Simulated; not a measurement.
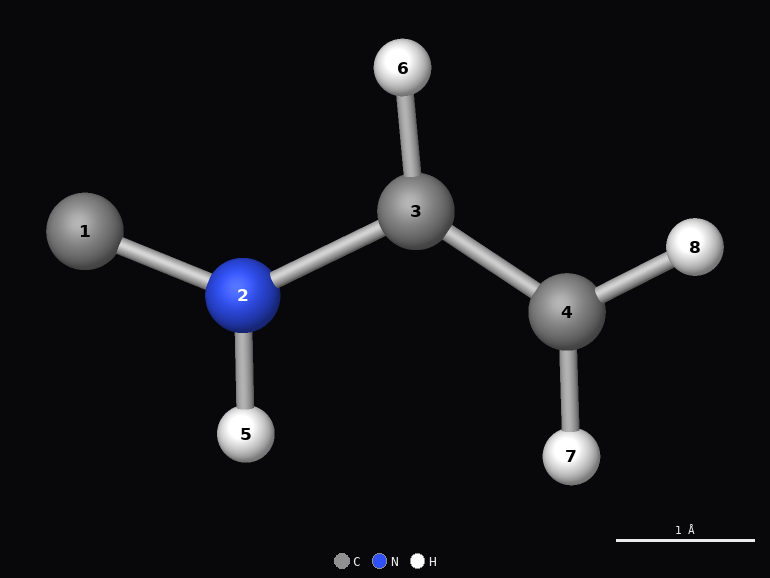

Atoms carry their numbers in the input. State: charge +1, singlet. The geometry was computed by an optimisation with PBE0-D4/def2-TZVP. No frequency run is at hand to confirm it as a minimum.

Which atoms are bonded, and how long are the bonds?

```
 bond  length (Å)
C1–N2       1.241
N2–C3       1.453
N2–H5       1.038
C3–C4       1.318
C3–H6       1.080
C4–H7       1.084
C4–H8       1.084
```

Cost: the PBE0-D4/def2-TZVP run behind this (8 atoms in its input) took 21 s (wall time) on 2 threads of Arm Neoverse V2. The host was shared, so the time is rough. The program was a development build.
